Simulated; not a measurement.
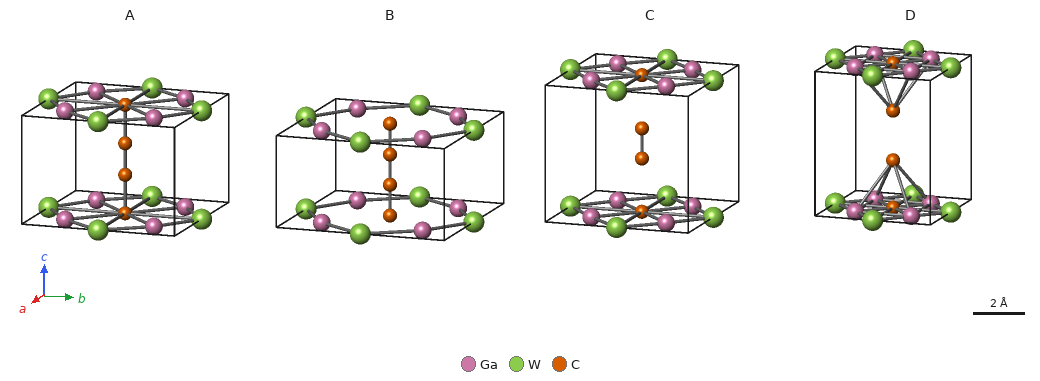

4 geometries from one relaxation of crystalline Ga$_{4}$W$_{2}$C$_{3}$ (a generated structure, set up in P4/mmm) (coarse preliminary run), in shuffled order. Style: ball-and-stick. Shown: the cell of the calculation, slightly off an axis.

Method: DFT PBE, scalar-relativistic, plane waves, PAW. Settings: plane-wave cutoff 420 eV; k-point mesh 4 × 4 × 4; occupations gaussian; smearing width 0.1 eV; no spin polarisation; cell and atoms relaxed; force threshold 0.04 eV/Å; at most 70 steps.

> Order the frames from highest to lowest energy.

D, C, A, B. They are steps 0, 5, 9, 22, at +9775 meV per atom, +1907 meV per atom, +979 meV per atom relative to the last. The energy falls by 9775 meV per atom in 19 accepted moves (22 points after the start). The largest force component goes from 6.4 to 0.03 eV/Å. Pressure: 220.97 GPa at the start and 0.02 GPa at the end. At 3 points the geometry stayed and the basis and grid were re-selected for the new cell (energy shift of 325 meV per atom at most each time). The largest moves relative to the cell, 0.59 Å, are those of Ga atoms. By element the largest moves are Ga 0.59 Å, C 0.03 Å. W stays in place. Cell: a = b 4.881 → 7.095 Å (+45.3 %), c 5.904 → 3.750 Å (−36.5 %). Volume +34.2 %. Near-neighbour distances that change, for instance: Ga–Ga 2.362 → 4.260 Å, C–Ga 1.670 → 3.013 Å, C–W 2.441 → 3.547 Å, Ga–W 1.727 → 2.559 Å. New bonds form, among them: C–C (1.94 → 1.26 Å), C–C (2.03 → 1.24 Å). Bonds break, among them: C–Ga (1.67 → 3.01 Å), C–W (2.44 → 3.55 Å), Ga–Ga (2.36 → 4.26 Å). Bond angles that change, for instance: Ga–W–Ga 93.7° → 67.3°, Ga–W–Ga 86.3° → 112.7°, W–Ga–W 176.3° → 157.3°. The space group stays P4/mmm (No. 123).

Time and hardware: the PBE cell relaxation behind this (9 atoms in its input) took 2.7 min (wall time) on one thread of Intel Xeon 6975P-C (Granite Rapids), with a peak memory of 0.55 GiB. Command: `dft run input.yaml --threads 1 --pin off --max-ram 2560MiB --backend cpu --events-out ev --progress --plain --runs-dir out`. The host was shared, and the program was a development build.
